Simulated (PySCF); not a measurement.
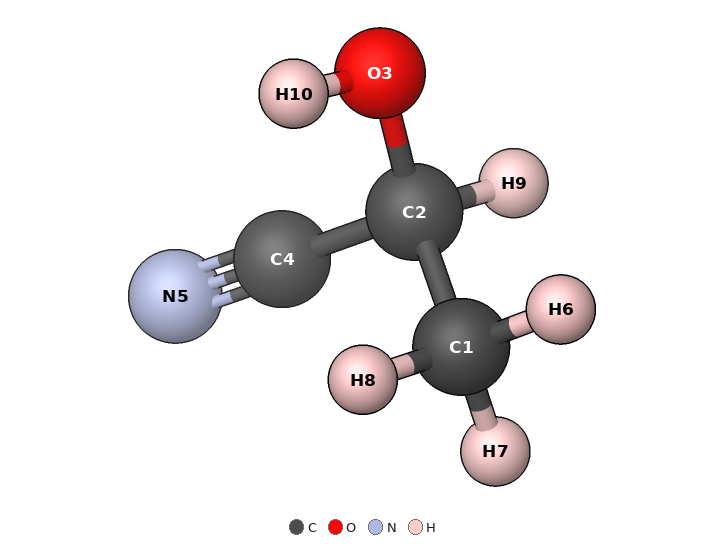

The computed structure is the end point of a PBE0-D3(BJ)/def2-SVP optimisation. No frequency run is at hand to confirm it as a minimum. Method: TDDFT CAM-B3LYP/def2-SVPD, vertical, gas phase, core orbitals frozen in the response (PySCF 2.14.0), and the same with a continuum solvent (IEF-PCM, Bondi radii x 1.2, gas-phase geometry).

How do dipole (D), HOMO–LUMO gap (eV), lowest singlet (eV) change in chloroform (ε = 4.7), dimethylsulfoxide (ε = 46.8)?

```
           medium  dipole (D)  HOMO–LUMO gap (eV)  lowest singlet (eV)
        gas phase        3.47               11.25                 7.41
       chloroform        4.13               11.36                 7.45
dimethylsulfoxide        4.38               11.37                 7.46
```

Run times: 3 timed runs behind this (TDDFT CAM-B3LYP/def2-SVPD; inputs of 10 atoms) took 15 to 18 s of wall time each, on one thread (processor not recorded).
